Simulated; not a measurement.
# W2N monolayer: energy less the reference against strain, fitted and tested on a withheld row

System: W2N monolayer, 1 N and 2 W in the cell. From the study “W2N monolayer under uniaxial strain along a, the zigzag direction, with the width clamped”.

Method: DFT PBE, scalar-relativistic, plane waves, PAW; PAW set soft_1. Settings shared by all rows: cutoff 420 eV. The width is clamped, so the contraction across the strain that a free sheet shows is left out. Spin-orbit coupling is left out, which can matter for the heavy elements here. The runs are without spin polarisation, although the cell has an odd electron count. The starting cell was built on a prototype and not taken from a measurement. Only the zone centre was solved, so an instability at another wavevector cannot show here.

Energies are extrapolated to zero smearing, and E0 is that at rest; the cell is clamped and the atoms are relaxed; all runs use 18×18×1 k points and Methfessel-Paxton smearing of 0.2 eV.

Results; the value marked ? is withheld:

```tsv
strain (%)	energy less the reference (meV/atom)
-3	?
-2	7.47
-1	1.81
0	0.00
1	1.62
2	6.24
3	13.52
4	22.98
5	34.26
```

What energy less the reference should the row at strain = -3 % hold? Fit a suitable law to the other rows.

**Law.** Counted from rest, the energy starts with the square of the strain, and a cubic term holds the first anharmonic part. In symbols, E = c2 x² + c3 x³, x in %, with energy less the reference in meV/atom.

**Fit.** Least squares on 7 rows gives c2 = 1.7133 and c3 = -0.068825.

```tsv
strain (%)	computed	fit	computed − fit
-2	7.47	7.404	0.066
-1	1.81	1.782	0.028
1	1.62	1.644	-0.024
2	6.24	6.303	-0.063
3	13.52	13.561	-0.041
4	22.98	23.008	-0.028
5	34.26	34.229	0.031
```

The cubic term is negative, so stretching costs less than compression of the same size.

**Prediction.** At strain = -3 % the law predicts 17.278 meV/atom. The computed value is 17.45 meV/atom, 0.172 above the prediction. The row lies beyond the fitted rows, so this is an extrapolation. The miss is 4 times the rms residual of the fit, 0.043.

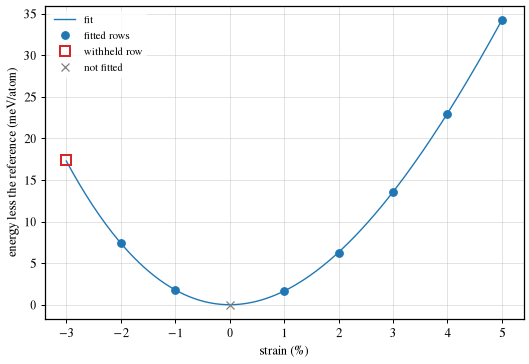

The rows, the fitted law and the withheld row.

Wall times in the study that this comes from, which may hold more runs than are used here (PBE, W2N, 3 atoms, cutoff 420 eV), all on 4 threads of Arm Neoverse V1, shared host:

| run | k-mesh | runs | wall time |
| --- | --- | --- | --- |
| cell relaxation | 9×9×1 | 1 | 13 s |
| cell relaxation | 18×18×1 | 2 | 16 to 17 s each |
| DFPT phonons | 18×18×1 | 9 | 91 s to 2.5 min each |
| relaxation of atoms | 18×18×1 | 8 | 23 to 34 s each |

[Logs are printed without paths, hosts, clocks, repeated set-up lines and the standing remarks that a program may print on its own settings, such as how far it seeks lower states.]

[Hosts, paths, dates, database ids (printed as entryN), source tags and the programs' standing remarks are cut or masked in the printed files.]
